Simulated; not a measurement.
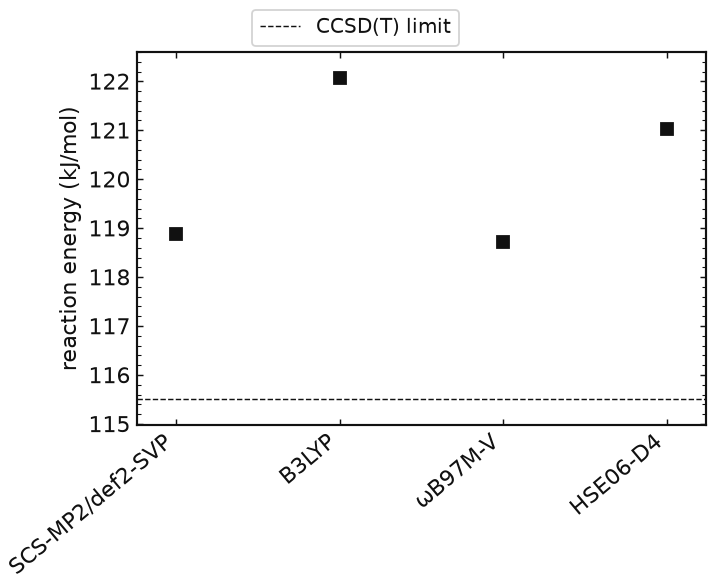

Electronic reaction energy of Ge₂H₅OF ([OH][GeH]([F])[GeH3]) + BH₂OF (OBF) → GeH₂OF₂ ([OH][GeH]([F])[F]) + BGeH₅O (O[BH][GeH3]) (SMILES in brackets) at several levels (functionals in def2-TZVPP unless a basis is named), isolated molecules at PBE0-D4 triple-zeta geometries, minima by their frequencies, no zero-point or thermal terms. The line is frozen-core CCSD(T) at the basis limit (MP2 extrapolated from triple and quadruple zeta, plus CCSD(T) less MP2 in a smaller set). No dispersion term is added to B3LYP. The distance of SCS-MP2/def2-SVP to the limit includes basis error.

Which level comes closest to the line (CCSD(T) limit), and which misses most?

Closest ωB97M-V (118.7 kJ/mol), against 115.5 kJ/mol; farthest B3LYP (122.1 kJ/mol).

Give the values.

| level | kJ/mol | less CCSD(T) limit |
| --- | --- | --- |
| SCS-MP2/def2-SVP | 118.9 | 3.4 |
| B3LYP | 122.1 | 6.6 |
| ωB97M-V | 118.7 | 3.2 |
| HSE06-D4 | 121.0 | 5.5 |
| CCSD(T) limit | 115.5 | 0.0 |

Caveats: no scalar relativity up to krypton; outer-core shells are correlated without core-valence functions, which makes the correlated values less sure.
